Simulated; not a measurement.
Run report: WH₃F₃, molecular dynamics (part 1 of 4)

WH₃F₃, computed with RHF/def2-SVP.

It belongs to a series of runs on one base structure; here: dynamics from the start. Figures and captions count atoms from 1; the log counts them from 0 in places.

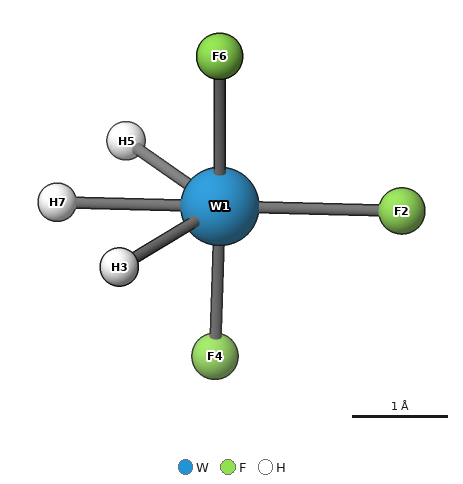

Figure 1. The structure as given in the input (ball-and-stick view, seen at a tilt; atoms are numbered from 1 in the order of the input). Sticks mark near contacts.

Input file:
```yaml
crystal:
  periodic: [false, false, false]
  atoms:
    - { symbol: W, position_ang: [0.0, 0.0, 0.289848] }
    - { symbol: F, position_ang: [0.0, 0.0, 2.206224] }
    - { symbol: H, position_ang: [1.311168, 0.0, -0.734085] }
    - { symbol: F, position_ang: [0.0, 1.831724, 0.262787] }
    - { symbol: H, position_ang: [-1.311168, 0.0, -0.734085] }
    - { symbol: F, position_ang: [0.0, -1.831724, 0.262787] }
    - { symbol: H, position_ang: [0.0, 0.0, -1.423477] }
basis:
  gaussian: { orbitals: def2-SVP }
hamiltonian:
  xc: hf
md:
  timestep: 0.5
  n_steps: 166
  ensemble: nvt_nose_hoover
  temperature: 500.0
  initial_velocities: maxwell_boltzmann
  seed: 82447
```

Run as:
```bash
dft run input.yaml --threads 1 --pin off --max-ram 2048MiB --backend cpu --events-out ev --progress --plain --runs-dir out
```

What the program printed:
```
Engine: dft, x86_64-unknown-linux-gnu
Functional definition: HF
  exchange = exact_x
  correlation = 0
935 factors; integrals over basis functions are off by at most 3.6e-4 eV
mean field evaluation 1: about -9960.0356 eV, gradient 5.3e1 eV
mean field evaluation 2: about -9960.2055 eV, gradient 5.3e1 eV
mean field evaluation 4: about -9965.5735 eV, gradient 3.0e0 eV
mean field evaluation 8: about -9965.6334 eV, gradient 3.6e-1 eV
mean field evaluation 16: about -9965.6342 eV, gradient 2.0e-5 eV
mean field -9965.63424252 eV, -366.2303034632 hartree, gradient 2.0e-5 eV, S^2 0.000000; 0 other end points of the search recorded, 0 dependent functions left out
the calculation of the forces begins
reference -9965.63424252 eV, -366.2303034632 hartree; 22, 22 occupied and 67, 67 virtual orbitals, 935 factors
md step     0: t =     0.00 fs  T =   500.0 K  F+E_penalty+E_count = -9965.63424252 eV  E_kin = 0.323150 eV  conserved = -9965.31109253 eV  (41 SCF iters)
these checks for a lower state are left out or cut short: starts, cluster_reference, orbital_swaps, neighbouring_geometries, increment
935 factors; integrals over basis functions are off by at most 3.8e-4 eV
mean field -9965.62962444 eV, -366.2301337517 hartree, gradient 1.5e-5 eV, S^2 0.000000; 0 other end points of the search recorded, 0 dependent functions left out
the calculation of the forces begins
reference -9965.62962444 eV, -366.2301337517 hartree; 22, 22 occupied and 67, 67 virtual orbitals, 935 factors
md step     1: t =     0.50 fs  T =   492.9 K  F+E_penalty+E_count = -9965.62962444 eV  E_kin = 0.318533 eV  conserved = -9965.31109124 eV  (49 SCF iters)
[... from here on the SCF iterations and repeated set-up lines of each step are left out, up to the last step ...]
md step     2: t =     1.00 fs  T =   472.3 K  F+E_penalty+E_count = -9965.61622589 eV  E_kin = 0.305228 eV  conserved = -9965.31099840 eV  (48 SCF iters)
md step     3: t =     1.50 fs  T =   440.8 K  F+E_penalty+E_count = -9965.59567969 eV  E_kin = 0.284861 eV  conserved = -9965.31082040 eV  (49 SCF iters)
md step     4: t =     2.00 fs  T =   402.8 K  F+E_penalty+E_count = -9965.57092840 eV  E_kin = 0.260346 eV  conserved = -9965.31058623 eV  (49 SCF iters)
md step     5: t =     2.50 fs  T =   364.2 K  F+E_penalty+E_count = -9965.54575002 eV  E_kin = 0.235414 eV  conserved = -9965.31034523 eV  (49 SCF iters)
md step     6: t =     3.00 fs  T =   330.9 K  F+E_penalty+E_count = -9965.52398227 eV  E_kin = 0.213843 eV  conserved = -9965.31015548 eV  (47 SCF iters)
md step     7: t =     3.50 fs  T =   307.3 K  F+E_penalty+E_count = -9965.50862664 eV  E_kin = 0.198588 eV  conserved = -9965.31006564 eV  (47 SCF iters)
md step     8: t =     4.00 fs  T =   295.6 K  F+E_penalty+E_count = -9965.50110328 eV  E_kin = 0.191045 eV  conserved = -9965.31009794 eV  (46 SCF iters)
md step     9: t =     4.50 fs  T =   295.1 K  F+E_penalty+E_count = -9965.50091206 eV  E_kin = 0.190729 eV  conserved = -9965.31024010 eV  (48 SCF iters)
md step    10: t =     5.00 fs  T =   302.4 K  F+E_penalty+E_count = -9965.50582101 eV  E_kin = 0.195450 eV  conserved = -9965.31044976 eV  (47 SCF iters)
md step    11: t =     5.50 fs  T =   312.5 K  F+E_penalty+E_count = -9965.51251103 eV  E_kin = 0.201945 eV  conserved = -9965.31067054 eV  (48 SCF iters)
md step    12: t =     6.00 fs  T =   319.9 K  F+E_penalty+E_count = -9965.51744545 eV  E_kin = 0.206730 eV  conserved = -9965.31085003 eV  (48 SCF iters)
md step    13: t =     6.50 fs  T =   320.1 K  F+E_penalty+E_count = -9965.51768930 eV  E_kin = 0.206905 eV  conserved = -9965.31095328 eV  (45 SCF iters)
md step    14: t =     7.00 fs  T =   310.5 K  F+E_penalty+E_count = -9965.51146899 eV  E_kin = 0.200707 eV  conserved = -9965.31096801 eV  (45 SCF iters)
md step    15: t =     7.50 fs  T =   290.5 K  F+E_penalty+E_count = -9965.49838803 eV  E_kin = 0.187732 eV  conserved = -9965.31090207 eV  (46 SCF iters)
md step    16: t =     8.00 fs  T =   261.2 K  F+E_penalty+E_count = -9965.47933118 eV  E_kin = 0.168842 eV  conserved = -9965.31077574 eV  (45 SCF iters)
md step    17: t =     8.50 fs  T =   225.7 K  F+E_penalty+E_count = -9965.45616090 eV  E_kin = 0.145871 eV  conserved = -9965.31061556 eV  (44 SCF iters)
md step    18: t =     9.00 fs  T =   187.6 K  F+E_penalty+E_count = -9965.43131569 eV  E_kin = 0.121231 eV  conserved = -9965.31044672 eV  (48 SCF iters)
md step    19: t =     9.50 fs  T =   150.9 K  F+E_penalty+E_count = -9965.40740849 eV  E_kin = 0.097513 eV  conserved = -9965.31029085 eV  (48 SCF iters)
md step    20: t =    10.00 fs  T =   119.4 K  F+E_penalty+E_count = -9965.38687811 eV  E_kin = 0.077139 eV  conserved = -9965.31016438 eV  (48 SCF iters)
md step    21: t =    10.50 fs  T =    96.1 K  F+E_penalty+E_count = -9965.37172022 eV  E_kin = 0.062094 eV  conserved = -9965.31007823 eV  (47 SCF iters)
md step    22: t =    11.00 fs  T =    83.1 K  F+E_penalty+E_count = -9965.36330221 eV  E_kin = 0.053740 eV  conserved = -9965.31003873 eV  (47 SCF iters)
md step    23: t =    11.50 fs  T =    81.6 K  F+E_penalty+E_count = -9965.36225416 eV  E_kin = 0.052707 eV  conserved = -9965.31004815 eV  (46 SCF iters)
md step    24: t =    12.00 fs  T =    91.1 K  F+E_penalty+E_count = -9965.36842835 eV  E_kin = 0.058853 eV  conserved = -9965.31010504 eV  (47 SCF iters)
md step    25: t =    12.50 fs  T =   110.3 K  F+E_penalty+E_count = -9965.38092209 eV  E_kin = 0.071283 eV  conserved = -9965.31020424 eV  (47 SCF iters)
md step    26: t =    13.00 fs  T =   136.8 K  F+E_penalty+E_count = -9965.39816467 eV  E_kin = 0.088440 eV  conserved = -9965.31033645 eV  (48 SCF iters)
md step    27: t =    13.50 fs  T =   167.5 K  F+E_penalty+E_count = -9965.41807247 eV  E_kin = 0.108258 eV  conserved = -9965.31048776 eV  (47 SCF iters)
md step    28: t =    14.00 fs  T =   198.7 K  F+E_penalty+E_count = -9965.43827734 eV  E_kin = 0.128388 eV  conserved = -9965.31064005 eV  (47 SCF iters)
md step    29: t =    14.50 fs  T =   226.7 K  F+E_penalty+E_count = -9965.45642283 eV  E_kin = 0.146497 eV  conserved = -9965.31077129 eV  (47 SCF iters)
md step    30: t =    15.00 fs  T =   248.5 K  F+E_penalty+E_count = -9965.47051168 eV  E_kin = 0.160608 eV  conserved = -9965.31085887 eV  (47 SCF iters)
md step    31: t =    15.50 fs  T =   262.2 K  F+E_penalty+E_count = -9965.47925841 eV  E_kin = 0.169452 eV  conserved = -9965.31088393 eV  (46 SCF iters)
md step    32: t =    16.00 fs  T =   267.3 K  F+E_penalty+E_count = -9965.48237706 eV  E_kin = 0.172749 eV  conserved = -9965.31083626 eV  (45 SCF iters)
md step    33: t =    16.50 fs  T =   265.1 K  F+E_penalty+E_count = -9965.48072131 eV  E_kin = 0.171344 eV  conserved = -9965.31072080 eV  (45 SCF iters)
md step    34: t =    17.00 fs  T =   258.6 K  F+E_penalty+E_count = -9965.47619598 eV  E_kin = 0.167119 eV  conserved = -9965.31055863 eV  (48 SCF iters)
md step    35: t =    17.50 fs  T =   251.7 K  F+E_penalty+E_count = -9965.47141428 eV  E_kin = 0.162648 eV  conserved = -9965.31038528 eV  (47 SCF iters)
md step    36: t =    18.00 fs  T =   248.6 K  F+E_penalty+E_count = -9965.46914158 eV  E_kin = 0.160659 eV  conserved = -9965.31024187 eV  (42 SCF iters)
md step    37: t =    18.50 fs  T =   252.8 K  F+E_penalty+E_count = -9965.47165397 eV  E_kin = 0.163392 eV  conserved = -9965.31016444 eV  (48 SCF iters)
md step    38: t =    19.00 fs  T =   266.2 K  F+E_penalty+E_count = -9965.48018119 eV  E_kin = 0.172064 eV  conserved = -9965.31017310 eV  (47 SCF iters)
md step    39: t =    19.50 fs  T =   288.6 K  F+E_penalty+E_count = -9965.49459479 eV  E_kin = 0.186553 eV  conserved = -9965.31026633 eV  (47 SCF iters)
md step    40: t =    20.00 fs  T =   317.8 K  F+E_penalty+E_count = -9965.51342872 eV  E_kin = 0.205420 eV  conserved = -9965.31042203 eV  (46 SCF iters)
md step    41: t =    20.50 fs  T =   350.1 K  F+E_penalty+E_count = -9965.53421760 eV  E_kin = 0.226238 eV  conserved = -9965.31060458 eV  (48 SCF iters)
md step    42: t =    21.00 fs  T =   380.8 K  F+E_penalty+E_count = -9965.55404641 eV  E_kin = 0.246131 eV  conserved = -9965.31077506 eV  (49 SCF iters)
md step    43: t =    21.50 fs  T =   406.0 K  F+E_penalty+E_count = -9965.57015601 eV  E_kin = 0.262371 eV  conserved = -9965.31090111 eV  (48 SCF iters)
md step    44: t =    22.00 fs  T =   422.2 K  F+E_penalty+E_count = -9965.58045430 eV  E_kin = 0.272880 eV  conserved = -9965.31096321 eV  (50 SCF iters)
md step    45: t =    22.50 fs  T =   427.9 K  F+E_penalty+E_count = -9965.58383221 eV  E_kin = 0.276547 eV  conserved = -9965.31095715 eV  (50 SCF iters)
md step    46: t =    23.00 fs  T =   422.9 K  F+E_penalty+E_count = -9965.58024951 eV  E_kin = 0.273315 eV  conserved = -9965.31089081 eV  (51 SCF iters)
md step    47: t =    23.50 fs  T =   408.6 K  F+E_penalty+E_count = -9965.57062211 eV  E_kin = 0.264079 eV  conserved = -9965.31078105 eV  (51 SCF iters)
md step    48: t =    24.00 fs  T =   387.5 K  F+E_penalty+E_count = -9965.55657146 eV  E_kin = 0.250433 eV  conserved = -9965.31064798 eV  (50 SCF iters)
md step    49: t =    24.50 fs  T =   362.6 K  F+E_penalty+E_count = -9965.54011348 eV  E_kin = 0.234371 eV  conserved = -9965.31051127 eV  (50 SCF iters)
md step    50: t =    25.00 fs  T =   337.3 K  F+E_penalty+E_count = -9965.52334822 eV  E_kin = 0.217974 eV  conserved = -9965.31038750 eV  (49 SCF iters)
md step    51: t =    25.50 fs  T =   314.3 K  F+E_penalty+E_count = -9965.50819305 eV  E_kin = 0.203149 eV  conserved = -9965.31028911 eV  (50 SCF iters)
md step    52: t =    26.00 fs  T =   296.2 K  F+E_penalty+E_count = -9965.49618027 eV  E_kin = 0.191423 eV  conserved = -9965.31022363 eV  (51 SCF iters)
md step    53: t =    26.50 fs  T =   284.4 K  F+E_penalty+E_count = -9965.48832749 eV  E_kin = 0.183814 eV  conserved = -9965.31019462 eV  (49 SCF iters)
md step    54: t =    27.00 fs  T =   279.7 K  F+E_penalty+E_count = -9965.48507628 eV  E_kin = 0.180768 eV  conserved = -9965.31020172 eV  (47 SCF iters)
md step    55: t =    27.50 fs  T =   281.9 K  F+E_penalty+E_count = -9965.48629510 eV  E_kin = 0.182163 eV  conserved = -9965.31024109 eV  (49 SCF iters)
md step    56: t =    28.00 fs  T =   289.9 K  F+E_penalty+E_count = -9965.49133979 eV  E_kin = 0.187367 eV  conserved = -9965.31030588 eV  (50 SCF iters)
md step    57: t =    28.50 fs  T =   302.3 K  F+E_penalty+E_count = -9965.49916510 eV  E_kin = 0.195348 eV  conserved = -9965.31038674 eV  (50 SCF iters)
md step    58: t =    29.00 fs  T =   316.9 K  F+E_penalty+E_count = -9965.50847891 eV  E_kin = 0.204827 eV  conserved = -9965.31047260 eV  (50 SCF iters)
md step    59: t =    29.50 fs  T =   331.8 K  F+E_penalty+E_count = -9965.51792593 eV  E_kin = 0.214462 eV  conserved = -9965.31055215 eV  (51 SCF iters)
md step    60: t =    30.00 fs  T =   345.1 K  F+E_penalty+E_count = -9965.52627990 eV  E_kin = 0.223036 eV  conserved = -9965.31061532 eV  (49 SCF iters)
md step    61: t =    30.50 fs  T =   355.3 K  F+E_penalty+E_count = -9965.53261745 eV  E_kin = 0.229630 eV  conserved = -9965.31065629 eV  (52 SCF iters)
md step    62: t =    31.00 fs  T =   361.7 K  F+E_penalty+E_count = -9965.53643811 eV  E_kin = 0.233740 eV  conserved = -9965.31067476 eV  (50 SCF iters)
md step    63: t =    31.50 fs  T =   364.1 K  F+E_penalty+E_count = -9965.53770325 eV  E_kin = 0.235318 eV  conserved = -9965.31067743 eV  (50 SCF iters)
md step    64: t =    32.00 fs  T =   363.2 K  F+E_penalty+E_count = -9965.53677699 eV  E_kin = 0.234712 eV  conserved = -9965.31067681 eV  (52 SCF iters)
md step    65: t =    32.50 fs  T =   359.8 K  F+E_penalty+E_count = -9965.53428417 eV  E_kin = 0.232531 eV  conserved = -9965.31068662 eV  (52 SCF iters)
md step    66: t =    33.00 fs  T =   355.1 K  F+E_penalty+E_count = -9965.53094796 eV  E_kin = 0.229490 eV  conserved = -9965.31071254 eV  (52 SCF iters)
md step    67: t =    33.50 fs  T =   350.3 K  F+E_penalty+E_count = -9965.52753325 eV  E_kin = 0.226371 eV  conserved = -9965.31073794 eV  (53 SCF iters)
md step    68: t =    34.00 fs  T =   347.0 K  F+E_penalty+E_count = -9965.52507292 eV  E_kin = 0.224256 eV  conserved = -9965.31071447 eV  (54 SCF iters)
md step    69: t =    34.50 fs  T =   348.3 K  F+E_penalty+E_count = -9965.52546770 eV  E_kin = 0.225109 eV  conserved = -9965.31058001 eV  (53 SCF iters)
md step    70: t =    35.00 fs  T =   359.5 K  F+E_penalty+E_count = -9965.53214469 eV  E_kin = 0.232373 eV  conserved = -9965.31032753 eV  (52 SCF iters)
md step    71: t =    35.50 fs  T =   387.8 K  F+E_penalty+E_count = -9965.54979192 eV  E_kin = 0.250612 eV  conserved = -9965.31009231 eV  (54 SCF iters)
md step    72: t =    36.00 fs  T =   438.3 K  F+E_penalty+E_count = -9965.58210105 eV  E_kin = 0.283289 eV  conserved = -9965.31012300 eV  (53 SCF iters)
md step    73: t =    36.50 fs  T =   509.6 K  F+E_penalty+E_count = -9965.62815323 eV  E_kin = 0.329358 eV  conserved = -9965.31056475 eV  (58 SCF iters)
md step    74: t =    37.00 fs  T =   590.4 K  F+E_penalty+E_count = -9965.68053976 eV  E_kin = 0.381582 eV  conserved = -9965.31126023 eV  (56 SCF iters)
md step    75: t =    37.50 fs  T =   663.6 K  F+E_penalty+E_count = -9965.72784457 eV  E_kin = 0.428902 eV  conserved = -9965.31185026 eV  (55 SCF iters)
md step    76: t =    38.00 fs  T =   714.1 K  F+E_penalty+E_count = -9965.76004479 eV  E_kin = 0.461549 eV  conserved = -9965.31206328 eV  (55 SCF iters)
md step    77: t =    38.50 fs  T =   735.2 K  F+E_penalty+E_count = -9965.77276061 eV  E_kin = 0.475150 eV  conserved = -9965.31186273 eV  (57 SCF iters)
md step    78: t =    39.00 fs  T =   729.7 K  F+E_penalty+E_count = -9965.76806747 eV  E_kin = 0.471616 eV  conserved = -9965.31138508 eV  (58 SCF iters)
md step    79: t =    39.50 fs  T =   707.7 K  F+E_penalty+E_count = -9965.75260485 eV  E_kin = 0.457388 eV  conserved = -9965.31081086 eV  (58 SCF iters)
md step    80: t =    40.00 fs  T =   681.9 K  F+E_penalty+E_count = -9965.73481261 eV  E_kin = 0.440744 eV  conserved = -9965.31029257 eV  (56 SCF iters)
md step    81: t =    40.50 fs  T =   664.3 K  F+E_penalty+E_count = -9965.72246496 eV  E_kin = 0.429348 eV  conserved = -9965.30994417 eV  (57 SCF iters)
md step    82: t =    41.00 fs  T =   662.8 K  F+E_penalty+E_count = -9965.72077930 eV  E_kin = 0.428340 eV  conserved = -9965.30985557 eV  (57 SCF iters)
md step    83: t =    41.50 fs  T =   679.0 K  F+E_penalty+E_count = -9965.73095690 eV  E_kin = 0.438863 eV  conserved = -9965.31009879 eV  (60 SCF iters)
md step    84: t =    42.00 fs  T =   707.1 K  F+E_penalty+E_count = -9965.74912242 eV  E_kin = 0.457030 eV  conserved = -9965.31069927 eV  (61 SCF iters)
md step    85: t =    42.50 fs  T =   733.2 K  F+E_penalty+E_count = -9965.76618740 eV  E_kin = 0.473870 eV  conserved = -9965.31154122 eV  (56 SCF iters)
md step    86: t =    43.00 fs  T =   739.1 K  F+E_penalty+E_count = -9965.77004721 eV  E_kin = 0.477654 eV  conserved = -9965.31223716 eV  (57 SCF iters)
md step    87: t =    43.50 fs  T =   711.9 K  F+E_penalty+E_count = -9965.75181419 eV  E_kin = 0.460115 eV  conserved = -9965.31214554 eV  (58 SCF iters)
md step    88: t =    44.00 fs  T =   657.9 K  F+E_penalty+E_count = -9965.71510243 eV  E_kin = 0.425205 eV  conserved = -9965.31090326 eV  (74 SCF iters)
md step    89: t =    44.50 fs  T =   606.9 K  F+E_penalty+E_count = -9965.68001347 eV  E_kin = 0.392214 eV  conserved = -9965.30931687 eV  (72 SCF iters)
md step    90: t =    45.00 fs  T =   592.9 K  F+E_penalty+E_count = -9965.67022110 eV  E_kin = 0.383184 eV  conserved = -9965.30903677 eV  (62 SCF iters)
md step    91: t =    45.50 fs  T =   621.6 K  F+E_penalty+E_count = -9965.68971246 eV  E_kin = 0.401758 eV  conserved = -9965.31043932 eV  (58 SCF iters)
md step    92: t =    46.00 fs  T =   663.3 K  F+E_penalty+E_count = -9965.71773563 eV  E_kin = 0.428693 eV  conserved = -9965.31203664 eV  (62 SCF iters)
md step    93: t =    46.50 fs  T =   681.6 K  F+E_penalty+E_count = -9965.72952010 eV  E_kin = 0.440511 eV  conserved = -9965.31253045 eV  (95 SCF iters)
md step    94: t =    47.00 fs  T =   662.1 K  F+E_penalty+E_count = -9965.71579058 eV  E_kin = 0.427889 eV  conserved = -9965.31194280 eV  (60 SCF iters)
md step    95: t =    47.50 fs  T =   615.1 K  F+E_penalty+E_count = -9965.68397450 eV  E_kin = 0.397571 eV  conserved = -9965.31093349 eV  (61 SCF iters)
md step    96: t =    48.00 fs  T =   563.0 K  F+E_penalty+E_count = -9965.64894886 eV  E_kin = 0.363878 eV  conserved = -9965.31004815 eV  (60 SCF iters)
md step    97: t =    48.50 fs  T =   526.4 K  F+E_penalty+E_count = -9965.62440578 eV  E_kin = 0.340241 eV  conserved = -9965.30955466 eV  (71 SCF iters)
md step    98: t =    49.00 fs  T =   517.4 K  F+E_penalty+E_count = -9965.61814931 eV  E_kin = 0.334381 eV  conserved = -9965.30955264 eV  (72 SCF iters)
md step    99: t =    49.50 fs  T =   535.8 K  F+E_penalty+E_count = -9965.63019458 eV  E_kin = 0.346309 eV  conserved = -9965.31006848 eV  (60 SCF iters)
md step   100: t =    50.00 fs  T =   569.3 K  F+E_penalty+E_count = -9965.65239354 eV  E_kin = 0.367956 eV  conserved = -9965.31103825 eV  (61 SCF iters)
md step   101: t =    50.50 fs  T =   595.3 K  F+E_penalty+E_count = -9965.66987523 eV  E_kin = 0.384746 eV  conserved = -9965.31216934 eV  (72 SCF iters)
md step   102: t =    51.00 fs  T =   589.4 K  F+E_penalty+E_count = -9965.66625922 eV  E_kin = 0.380956 eV  conserved = -9965.31278713 eV  (70 SCF iters)
md step   103: t =    51.50 fs  T =   541.7 K  F+E_penalty+E_count = -9965.63428189 eV  E_kin = 0.350121 eV  conserved = -9965.31206661 eV  (61 SCF iters)
```

Run time: the run behind this (7 atoms in its input) needed 5 min (wall time) on one thread of Intel Xeon Platinum 8488C (Sapphire Rapids), with a peak memory of 0.18 GiB. The host was shared, so the time is rough. The program was a development build.
